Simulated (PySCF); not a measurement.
# C2H6O (ethanol): levels of theory compared

We compute a comparison of 3 runs (TPSSh/cc-pVDZ, TPSSh/aug-cc-pVDZ, TPSSh/cc-pVTZ) of C2H6O (ethanol). The job is set up through a Python script.

Program for the calculation: PySCF 2.14.0.

### Step 1. Starting point

C2H6O has 9 atoms, charge 0, and is taken as a singlet. SMILES: `CCO`. Geometry: relaxed at PBE0-D4/def2-TZVP. This is one conformer, not always the lowest.

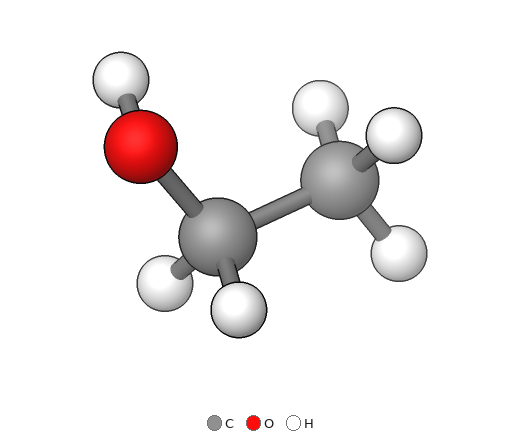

The structure, seen from a chosen angle (carbon grey, oxygen red, hydrogen white).

### Step 2. The energy at TPSSh/cc-pVDZ (run 1)

input.py

```python
# CCO
from pyscf import gto, dft

mol = gto.Mole()
mol.atom = [
    ('C', (-0.536400, 0.571600, -0.468400)),
    ('C', (0.307400, -0.600000, -0.015300)),
    ('O', (1.205500, -0.261400, 1.021600)),
    ('H', (-1.182000, 0.285400, -1.302900)),
    ('H', (0.097600, 1.400900, -0.789000)),
    ('H', (-1.181600, 0.928100, 0.340800)),
    ('H', (0.932300, -0.956600, -0.837500)),
    ('H', (-0.337800, -1.437600, 0.285600)),
    ('H', (0.695000, 0.069600, 1.765000)),
]
mol.max_memory = 1860
mol.spin = 0
mol.basis = 'cc-pvdz'
mol.verbose = 4
mol.build()

mf = dft.RKS(mol, xc='tpssh')
mf.conv_tol = 1e-10
mf.grids.level = 4
mf.kernel()
if not mf.converged:
    mf = mf.newton().run(mf.mo_coeff, mf.mo_occ)

e_final = mf.e_tot
print(f'total energy: {e_final:.8f} hartree')
```

Started as:

```
$ OMP_NUM_THREADS=1 python input.py
```

Standard output:

```text
PySCF version 2.14.0

[... 76 lines left out ...]
converged SCF energy = -155.050587669177
total energy: -155.05058767 hartree
```

Run time: 18 s. Hardware: 1 thread of Arm Neoverse V1, shared host; peak memory 0.4 GiB.

### Step 3. A single-point energy at TPSSh/aug-cc-pVDZ (run 2)

run.py

```python
# CCO
from pyscf import gto, dft

mol = gto.M(
    atom='''
C     -1.013649     1.080167    -0.885148
C      0.580902    -1.133836    -0.028913
O      2.278065    -0.493974     1.930544
H     -2.233656     0.539328    -2.462124
H      0.184437     2.647317    -1.490994
H     -2.232900     1.753855     0.644019
H      1.761792    -1.807712    -1.582646
H     -0.638349    -2.716670     0.539706
H      1.313360     0.131525     3.335367
''',
    basis='aug-cc-pvdz',
    verbose=3,
    unit='bohr',
    max_memory=1860,
    spin=0,
)

myscf = dft.RKS(mol)
myscf.xc = 'tpssh'
myscf.grids.level = 4
myscf.conv_tol = 1e-10
myscf.kernel()
if not myscf.converged:
    myscf = myscf.newton().run(myscf.mo_coeff, myscf.mo_occ)

energy = myscf.e_tot
print('E = %.10f Eh' % energy)
```

Started as:

```
$ OMP_NUM_THREADS=1 python run.py
```

Standard output:

```text
converged SCF energy = -155.068455696389
E = -155.0684556964 Eh
```

It took 43 s on 1 thread of Arm Neoverse V1, shared host; peak memory 0.73 GiB.

### Step 4. A single-point energy at TPSSh/cc-pVTZ (run 3)

job.py

```python
from pyscf import gto, dft

mol = gto.M(
    atom=[
    ('C', (-0.536400, 0.571600, -0.468400)),
    ('C', (0.307400, -0.600000, -0.015300)),
    ('O', (1.205500, -0.261400, 1.021600)),
    ('H', (-1.182000, 0.285400, -1.302900)),
    ('H', (0.097600, 1.400900, -0.789000)),
    ('H', (-1.181600, 0.928100, 0.340800)),
    ('H', (0.932300, -0.956600, -0.837500)),
    ('H', (-0.337800, -1.437600, 0.285600)),
    ('H', (0.695000, 0.069600, 1.765000)),
],
    max_memory=1860,
    verbose=3,
    basis='cc-pvtz',
)

calc0 = dft.RKS(mol)
calc0.xc = 'tpssh'
calc0.conv_tol = 1e-10
calc0.grids.level = 4
calc0.kernel()
if not calc0.converged:
    calc0 = calc0.newton().run(calc0.mo_coeff, calc0.mo_occ)

e_final = calc0.e_tot
print('E = %.10f Eh' % e_final)
```

Started as:

```
$ OMP_NUM_THREADS=1 python job.py
```

Standard output:

```text
converged SCF energy = -155.104742653999
E = -155.1047426540 Eh
```

Wall time 81 s (1 thread of Arm Neoverse V1, shared host); peak memory 1.5 GiB.

### Step 5. Overview of the runs

| run | level | energy (Eh) | dipole moment (D) | HOMO energy (eV) | LUMO energy (eV) | wall time |
| --- | --- | --- | --- | --- | --- | --- |
| 1 | TPSSh/cc-pVDZ | -155.050588 | 1.49 | -6.54 | 1.56 | 18 s |
| 2 | TPSSh/aug-cc-pVDZ | -155.068456 | 1.65 | -6.96 | -0.29 | 43 s |
| 3 | TPSSh/cc-pVTZ | -155.104743 | 1.56 | -6.85 | 0.89 | 81 s |

### Step 6. Summary of results

| quantity | value |
| --- | --- |
| run 3: total energy | -155.10474 Eh |
| run 3: dipole moment | 1.56 D |
| run 3: HOMO energy | -6.85 eV |
| run 3: LUMO energy | 0.89 eV |
| run 3: HOMO–LUMO gap | 7.73 eV |

**Reading.** The dipole moment (its size) runs from 1.49 D (TPSSh/cc-pVDZ) to 1.65 D (TPSSh/aug-cc-pVDZ). The HOMO–LUMO gap runs from 6.67 eV (TPSSh/aug-cc-pVDZ) to 8.10 eV (TPSSh/cc-pVDZ). All runs together took 2.4 min, the longest 81 s.
